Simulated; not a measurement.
**Geometry relaxation of Si$_{16}$O (part 3 of 3)**

Si$_{16}$O (defect cell, 17 atoms in the cell); DFT PBE, scalar-relativistic, plane waves, PAW, PAW set soft_1, spin-polarised; cutoff 420 eV, 2×2×2 k-mesh, Gaussian smearing of 0.05 eV, collinear spins. It belongs to a series of runs on one base structure; here: end point A relaxed.

Geometry of the input (Å; fractional positions):
```
0.0000  5.4300  5.4300
5.4300  0.0000  5.4300
5.4300  5.4300  0.0000
Si 0.0000  0.0000  0.0000
Si 0.1250  0.1250  0.1250
Si -0.0000  0.0000  0.5000
Si 0.1250  0.1250  0.6250
Si -0.0000  0.5000  0.0000
Si 0.1250  0.6250  0.1250
Si -0.0000  0.5000  0.5000
Si 0.1250  0.6250  0.6250
Si 0.5000  -0.0000  0.0000
Si 0.6250  0.1250  0.1250
Si 0.5000  0.0000  0.5000
Si 0.6250  0.1250  0.6250
Si 0.5000  0.5000  0.0000
Si 0.6250  0.6250  0.1250
Si 0.5000  0.5000  0.5000
Si 0.6250  0.6250  0.6250
O  0.7477  0.2610  0.2472
```

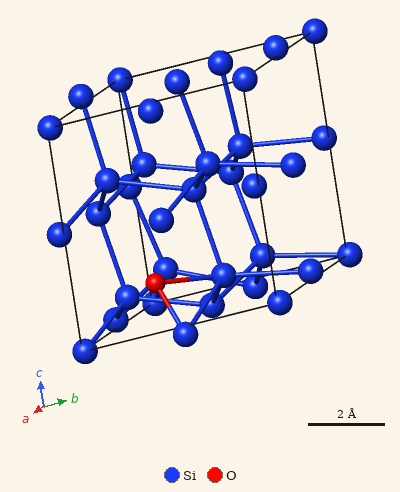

The geometry at step 11 of the log (ball-and-stick view of the cell of the calculation, seen slightly off an axis).

### Trajectory as extended XYZ, continued
```
17
Lattice="0.0000 5.4300 5.4300 5.4300 0.0000 5.4300 5.4300 5.4300 0.0000" Properties=species:S:1:pos:R:3:forces:R:3 step=2 energy=-10735.46205
Si   -0.0092    0.0006   -0.0012   -0.1112   0.0096  -0.0137
Si    1.3742    1.3424    1.3417    0.2126  -0.2059  -0.2196
Si    2.7134    2.7274   -0.0017   -0.0191   0.1261  -0.0194
Si    4.0675    4.0784    1.3527   -0.0078   0.0124  -0.0071
Si    2.7129    0.0007    2.7290   -0.0104  -0.0048   0.1603
Si    4.0697    1.3515    4.0772   -0.0177  -0.0294   0.0320
Si    5.4281    2.7153    2.7128   -0.0189   0.0083  -0.0204
Si    6.7916    4.0755    4.0764    0.0362   0.0267   0.0364
Si   -0.0001    2.7161    2.7150    0.0409  -0.0175   0.0446
Si    1.3739    4.0860    4.0892    0.1671   0.1592   0.1687
Si    2.7139    5.4305    2.7064   -0.0126   0.0089  -0.1089
Si    4.0571    6.7725    4.0895   -0.2108  -0.1998   0.2082
Si    2.7135    2.6991    5.4283   -0.0043  -0.1580  -0.0064
Si    4.0521    4.0915    6.7668   -0.3650   0.3532  -0.3677
Si    5.4443    5.4306    5.4278    0.1602  -0.0056  -0.0117
Si    6.7925    6.7813    6.7848    0.0312  -0.0288  -0.0164
O     2.7642    5.4034    5.4827    0.1296  -0.0546   0.1411
17
Lattice="0.0000 5.4300 5.4300 5.4300 0.0000 5.4300 5.4300 5.4300 0.0000" Properties=species:S:1:pos:R:3:forces:R:3 step=4 energy=-10736.05309
Si   -0.0183   -0.0112   -0.0166   -0.0732   0.0219   0.0507
Si    1.4412    1.2825    1.2613   -0.0201   0.0874   0.0681
Si    2.7102    2.7674   -0.0081   -0.0777   0.0109  -0.0597
Si    4.0576    4.0958    1.3431    0.0756  -0.0451   0.0721
Si    2.6822    0.0120    2.8139   -0.0378  -0.2215   0.1932
Si    4.0790    1.3448    4.0807    0.0287   0.0631  -0.0404
Si    5.4100    2.7088    2.6908   -0.0482  -0.0258  -0.0521
Si    6.7805    4.0430    4.0648    0.0238   0.0451   0.0226
Si    0.0025    2.6945    2.7193    0.0421  -0.1267   0.0467
Si    1.3851    4.1128    4.0997   -0.4194  -0.5571  -0.4134
Si    2.7009    5.4195    2.7003    0.0447   0.0107  -0.0807
Si    3.9812    6.7164    4.1520    0.1568   0.1610  -0.0877
Si    2.6813    2.6455    5.3933    0.1436  -0.0524   0.1347
Si    3.9166    4.2203    6.6298   -0.5296   0.3333  -0.5607
Si    5.5259    5.4418    5.3945    0.1571  -0.2392  -0.0284
Si    6.7991    6.7723    6.7905   -0.0417   0.0693   0.0282
O     2.9249    5.4366    5.6678    0.5752   0.4650   0.7067
17
Lattice="0.0000 5.4300 5.4300 5.4300 0.0000 5.4300 5.4300 5.4300 0.0000" Properties=species:S:1:pos:R:3:forces:R:3 step=5 energy=-10736.30669
Si   -0.0046   -0.0193   -0.0234   -0.0512  -0.0078   0.1021
Si    1.4545    1.2775    1.2580   -0.1000  -0.0796   0.1032
Si    2.7068    2.7621   -0.0130   -0.0172   0.2898  -0.0005
Si    4.0533    4.1000    1.3380    0.0493  -0.0377   0.0467
Si    2.6708   -0.0030    2.8464   -0.0084  -0.1751   0.1401
Si    4.0793    1.3429    4.0821    0.0939   0.0204  -0.0701
Si    5.4013    2.7029    2.6806   -0.0357   0.0024  -0.0419
Si    6.7785    4.0244    4.0642   -0.0461  -0.1548  -0.0386
Si   -0.0050    2.6593    2.7081   -0.1289  -0.0749  -0.1432
Si    1.3372    4.0608    4.0510   -0.2106  -0.3278  -0.2091
Si    2.6950    5.4119    2.7138    0.0845  -0.0093  -0.0456
Si    3.9846    6.7191    4.1566    0.1949   0.0019  -0.1766
Si    2.6750    2.6431    5.3854    0.0693   0.0517   0.0848
Si    3.8576    4.2700    6.5711    0.2428  -0.5016   0.2000
Si    5.5518    5.4263    5.3822    0.0968  -0.1799   0.0080
Si    6.8004    6.7696    6.7879   -0.0627   0.0164   0.0828
O     3.0230    5.5550    5.7883   -0.1707   1.1659  -0.0421
17
Lattice="0.0000 5.4300 5.4300 5.4300 0.0000 5.4300 5.4300 5.4300 0.0000" Properties=species:S:1:pos:R:3:forces:R:3 step=7 energy=-10736.60586
Si    0.0127   -0.0344   -0.0220    0.0274  -0.0276   0.0009
Si    1.4850    1.2548    1.2565    0.0679  -0.1325  -0.0993
Si    2.7015    2.7840   -0.0453   -0.0275   0.1509  -0.0516
Si    4.0438    4.0979    1.3254    0.0269   0.0065   0.0316
Si    2.6376   -0.0582    2.8887   -0.0371  -0.0130   0.1052
Si    4.0580    1.3216    4.0927    0.0125   0.0035  -0.0082
Si    5.3504    2.6446    2.6376   -0.0089  -0.0463  -0.0298
Si    6.7085    3.9506    4.0327   -0.0501  -0.0761   0.0115
Si   -0.0240    2.6622    2.6267   -0.1269   0.0340  -0.0710
Si    1.3014    4.0185    3.9963    0.0338  -0.0333   0.0034
Si    2.7064    5.4143    2.7214   -0.0411  -0.0051   0.0613
Si    4.0328    6.7594    4.1066    0.1490  -0.0056  -0.1274
Si    2.6719    2.6800    5.3925   -0.0644   0.1214  -0.0098
Si    3.8773    4.2560    6.6163    0.1059  -0.1295   0.0054
Si    5.5357    5.3913    5.3549   -0.0306   0.0051  -0.0314
Si    6.7924    6.7461    6.7641    0.0243  -0.0031   0.0042
O     3.1680    5.8139    6.0319   -0.0608   0.1506   0.2050
17
Lattice="0.0000 5.4300 5.4300 5.4300 0.0000 5.4300 5.4300 5.4300 0.0000" Properties=species:S:1:pos:R:3:forces:R:3 step=8 energy=-10736.70532
Si    0.0257   -0.0556   -0.0246    0.0027   0.0197   0.0238
Si    1.5421    1.2131    1.2150   -0.1603   0.1215   0.0805
Si    2.7247    2.7803   -0.1003    0.0379  -0.0291   0.0012
Si    4.0398    4.0855    1.3220   -0.0212  -0.0135  -0.0011
Si    2.6011   -0.0947    2.9598    0.1088   0.1177  -0.0887
Si    4.0355    1.3123    4.1281   -0.0590  -0.0606  -0.0203
Si    5.3139    2.5918    2.6204    0.0339   0.0182   0.0347
Si    6.6259    3.9061    4.0523   -0.0965  -0.0127  -0.1781
Si    0.0183    2.7167    2.5379    0.0326   0.0269  -0.0718
Si    1.3250    4.0295    3.9798   -0.0197  -0.0598  -0.0361
Si    2.7189    5.4349    2.7149   -0.0087   0.0728  -0.0579
Si    4.1092    6.8389    3.9913    0.0681  -0.0684  -0.1115
Si    2.6618    2.7170    5.4096   -0.0175   0.0451   0.0615
Si    3.9078    4.2301    6.6797    0.1603  -0.1846  -0.0242
Si    5.4633    5.4149    5.3259   -0.0021   0.0772  -0.0242
Si    6.7790    6.7311    6.7371    0.0391  -0.0340   0.0122
O     3.1675    5.8507    6.2285   -0.0984  -0.0364   0.4000
17
Lattice="0.0000 5.4300 5.4300 5.4300 0.0000 5.4300 5.4300 5.4300 0.0000" Properties=species:S:1:pos:R:3:forces:R:3 step=9 energy=-10736.79108
Si    0.0306   -0.0668   -0.0193   -0.0257   0.0290  -0.0473
Si    1.5542    1.1991    1.2093   -0.6651   0.6569   0.0149
Si    2.7291    2.7601   -0.1485    0.0959   0.0182  -0.1465
Si    4.0259    4.0648    1.3069   -0.0393  -0.0512  -0.0298
Si    2.6003   -0.1054    2.9879    0.3961   0.1041  -0.2223
Si    4.0237    1.3105    4.1527    0.0370   0.0349   0.0786
Si    5.2907    2.5608    2.6058   -0.0123   0.0403   0.0351
Si    6.5827    3.8883    4.0341   -0.1321  -0.0628  -0.1104
Si    0.0421    2.7591    2.4895    0.4291  -0.1820  -0.0327
Si    1.3412    4.0404    3.9757   -0.0944  -0.0379  -0.0413
Si    2.7221    5.4427    2.6970    0.0787   0.0764  -0.1304
Si    4.1577    6.8745    3.9029   -0.2491  -0.1669   0.2196
Si    2.6545    2.7420    5.4252    0.0574  -0.0464   0.0255
Si    3.9493    4.1974    6.7215    0.1321  -0.0532  -0.2054
Si    5.4229    5.4314    5.2963    0.0517   0.0079  -0.0608
Si    6.7685    6.7201    6.7177   -0.0023  -0.0059   0.0121
O     3.1639    5.8835    6.4226   -0.0575  -0.3615   0.6408
17
Lattice="0.0000 5.4300 5.4300 5.4300 0.0000 5.4300 5.4300 5.4300 0.0000" Properties=species:S:1:pos:R:3:forces:R:3 step=11 energy=-10737.26560
Si    0.0385   -0.0853   -0.0221   -0.0111  -0.0245   0.0239
Si    1.4842    1.2816    1.1925    0.2576   0.6554  -0.8728
Si    2.7060    2.7663   -0.2525   -0.1460  -0.1084   0.0594
Si    3.9986    4.0258    1.2546   -0.0098   0.0007  -0.0676
Si    2.6961   -0.0902    2.9705    0.7236  -0.8980   0.8592
Si    4.0373    1.3341    4.2085   -0.0262   0.0114   0.0821
Si    5.2502    2.5314    2.5739    0.0129   0.0440   0.0011
Si    6.5421    3.9139    3.9308    0.2092   0.4837  -0.1856
Si    0.1141    2.7346    2.4990    0.3605  -0.4173   0.3414
Si    1.3749    4.0643    3.9676    0.0303   0.0580  -0.0358
Si    2.7312    5.4486    2.6299    0.0325  -0.0509  -0.0282
Si    4.1533    6.8656    3.8614   -0.2680  -0.1301   0.2332
Si    2.6500    2.7653    5.4477    0.1068  -0.0392   0.0675
Si    4.0424    4.1121    6.7608    0.2045  -0.0166  -0.1158
Si    5.3873    5.4242    5.2620   -0.1158  -0.2455   0.2911
Si    6.7432    6.7105    6.6833   -0.0553   0.0399  -0.0587
O     3.1099    5.8999    6.8094   -1.3056   0.6372  -0.5941
17
Lattice="0.0000 5.4300 5.4300 5.4300 0.0000 5.4300 5.4300 5.4300 0.0000" Properties=species:S:1:pos:R:3:forces:R:3 step=12 energy=-10737.60218
Si    0.0462   -0.1224   -0.0364   -0.0185   0.0657   0.0302
Si    1.4481    1.3444    1.1009    0.9293   0.0978  -0.6503
Si    2.6414    2.8133   -0.3510   -0.1558  -0.1843   0.1988
Si    3.9734    3.9893    1.2017    0.0038   0.0250  -0.0340
Si    2.8606   -0.0858    2.9649    0.4972  -2.8485   3.9258
Si    4.0833    1.3777    4.2573   -0.0130   0.0119   0.0136
Si    5.2532    2.5733    2.5793    0.0068   0.0359  -0.0044
Si    6.5311    4.0742    3.8294    0.4039   0.4187   0.0914
Si    0.1570    2.6279    2.5748    0.3352  -0.3568   0.2340
Si    1.4143    4.0440    3.9688   -0.0102   0.0213  -0.0442
Si    2.7144    5.4221    2.5724    0.0360  -0.0569   0.0657
Si    4.0921    6.8157    3.8757   -0.1829  -0.0842   0.1613
Si    2.6653    2.7700    5.4896    0.1242  -0.0897   0.0474
Si    4.1399    4.0097    6.8090    0.2821  -0.2266   0.4474
Si    5.3301    5.4207    5.3107   -0.0536  -0.2513   0.1786
Si    6.7138    6.7244    6.6821   -0.0484   0.0556  -0.0068
O     2.9954    5.9041    6.9480   -2.1363   3.3666  -4.6544
17
Lattice="0.0000 5.4300 5.4300 5.4300 0.0000 5.4300 5.4300 5.4300 0.0000" Properties=species:S:1:pos:R:3:forces:R:3 step=14 energy=-10738.69584
Si    0.0392   -0.1374   -0.0604   -0.1366   0.0574  -0.0456
Si    1.3558    1.4386    0.9854   -0.7263   0.1793  -0.1298
Si    2.5524    2.8462   -0.4226    0.0585   0.1178   0.0273
Si    3.9494    3.9573    1.1399    0.0116   0.0725   0.0282
Si    3.0587   -0.1822    2.8657   -0.7816   0.8274  -0.5366
Si    4.1183    1.3853    4.2271   -0.0550  -0.2109  -0.2285
Si    5.2732    2.6493    2.5870    0.0643   0.1059   0.0721
Si    6.5687    4.2472    3.7608    0.1884  -0.1021   0.0581
Si    0.2375    2.4559    2.7339   -0.1817   0.0934   0.1062
Si    1.4725    4.0112    4.0046   -0.0457  -0.0367   0.1192
Si    2.6924    5.3770    2.5293   -0.0005  -0.0116   0.1027
Si    4.0065    6.7276    3.9391   -0.0058   0.0052   0.0741
Si    2.7296    2.7468    5.5531    0.0924  -0.1723  -0.1276
Si    4.2925    3.8629    6.9376   -0.0344  -0.1665  -0.3482
Si    5.2863    5.3775    5.3938    0.1769   0.0566  -0.0732
Si    6.6842    6.7455    6.6995    0.0736  -0.0006   0.0447
O     2.7423    6.1940    6.9036    1.3018  -0.8149   0.8569
17
Lattice="0.0000 5.4300 5.4300 5.4300 0.0000 5.4300 5.4300 5.4300 0.0000" Properties=species:S:1:pos:R:3:forces:R:3 step=15 energy=-10738.86025
Si   -0.0130   -0.0711   -0.0398   -0.0720  -0.0056  -0.0081
Si    1.3012    1.5134    1.0097    0.0630   0.0192   0.0320
Si    2.6081    2.9064   -0.3223   -0.0052   0.0168  -0.0077
Si    3.9663    4.0348    1.2400    0.0040   0.0273   0.0218
Si    2.9664   -0.2015    2.7052    0.1065  -0.0981  -0.0684
Si    4.0891    1.2915    4.0706   -0.0597   0.0487  -0.0318
Si    5.3205    2.6585    2.5868    0.0024  -0.0576  -0.0384
Si    6.6261    4.1992    3.7874   -0.0278   0.1203  -0.0295
Si    0.1753    2.5214    2.7724    0.1039  -0.0586  -0.0309
Si    1.4224    4.0152    4.0941    0.0504   0.0077  -0.0302
Si    2.6942    5.3919    2.6748   -0.0353   0.0060  -0.0183
Si    4.0307    6.7605    4.0384    0.0034  -0.0484   0.0433
Si    2.7565    2.6323    5.4542   -0.0120   0.0192   0.0193
Si    4.2653    3.8177    6.8147    0.0582  -0.0043   0.0038
Si    5.3764    5.3754    5.3959   -0.0747   0.0045  -0.0080
Si    6.7496    6.7256    6.7416    0.0088  -0.0223   0.0066
O     2.7244    6.1314    6.7534   -0.1138   0.0249   0.1447
17
Lattice="0.0000 5.4300 5.4300 5.4300 0.0000 5.4300 5.4300 5.4300 0.0000" Properties=species:S:1:pos:R:3:forces:R:3 step=17 energy=-10738.87035
Si   -0.0352   -0.0443   -0.0517   -0.0040  -0.0069  -0.0032
Si    1.3093    1.5093    1.0151   -0.0560   0.0401  -0.0096
Si    2.6048    2.9143   -0.3153   -0.0087   0.0039  -0.0030
Si    3.9649    4.0502    1.2393    0.0071   0.0064  -0.0029
Si    2.9836   -0.2297    2.6961    0.0113  -0.0411   0.0519
Si    4.0638    1.3073    4.0495   -0.0019   0.0053   0.0030
Si    5.3184    2.6621    2.5756   -0.0006   0.0012   0.0035
Si    6.6242    4.2067    3.7816   -0.0011  -0.0012  -0.0004
Si    0.2082    2.5029    2.7948    0.0014   0.0008   0.0018
Si    1.4246    4.0344    4.1057   -0.0047  -0.0013   0.0005
Si    2.6894    5.4018    2.6749    0.0081  -0.0019   0.0068
Si    4.0279    6.7621    4.0476   -0.0024   0.0053  -0.0010
Si    2.7563    2.6445    5.4618    0.0000  -0.0017  -0.0092
Si    4.2997    3.7935    6.8200    0.0096  -0.0029   0.0091
Si    5.3702    5.3727    5.3958    0.0041  -0.0066   0.0004
Si    6.7471    6.7265    6.7364   -0.0060   0.0030  -0.0063
O     2.7021    6.0884    6.7502    0.0438  -0.0024  -0.0414
17
Lattice="0.0000 5.4300 5.4300 5.4300 0.0000 5.4300 5.4300 5.4300 0.0000" Properties=species:S:1:pos:R:3:forces:R:3 step=18 energy=-10738.87067
Si   -0.0391   -0.0395   -0.0551   -0.0039   0.0007  -0.0031
Si    1.3072    1.5101    1.0163    0.0097  -0.0027  -0.0006
Si    2.6041    2.9161   -0.3119    0.0004  -0.0030   0.0029
Si    3.9656    4.0548    1.2393   -0.0003   0.0003   0.0013
Si    2.9828   -0.2338    2.6939    0.0009   0.0023  -0.0081
Si    4.0590    1.3095    4.0438    0.0010  -0.0006   0.0030
Si    5.3179    2.6633    2.5735   -0.0005  -0.0017  -0.0027
Si    6.6239    4.2050    3.7820    0.0024  -0.0004  -0.0001
Si    0.2126    2.5012    2.8010   -0.0003   0.0005  -0.0026
Si    1.4251    4.0382    4.1083    0.0019   0.0013   0.0002
Si    2.6910    5.4048    2.6774    0.0002   0.0012  -0.0003
Si    4.0287    6.7636    4.0522   -0.0012  -0.0027   0.0039
Si    2.7575    2.6462    5.4616    0.0004   0.0003   0.0016
Si    4.3048    3.7894    6.8225   -0.0008   0.0015  -0.0008
Si    5.3721    5.3706    5.3972   -0.0033   0.0034   0.0018
Si    6.7480    6.7275    6.7358    0.0006  -0.0007   0.0004
O     2.6984    6.0756    6.7397   -0.0071   0.0001   0.0035
```

### Summary

```tsv
quantity	value
outcome	converged
electrons treated	70
free energy	−10738.8707 eV
Fermi energy	6.594 eV
net moment of the cell	0.00 μB
integrated absolute moment	0.00 μB
final volume	320.21 Å³
largest force (length of the vector) at the end	0.010 eV/Å
hardware	2 threads of AMD EPYC (Zen 3), 144 GiB of memory available, shared host
wall time	2.9 min (CPU time 5.7 min)
peak memory	0.74 GiB
```

Warnings of the run: starting moments were lost or changed. The k-point mesh may be coarse for a cell of this size, so the results may not be converged.
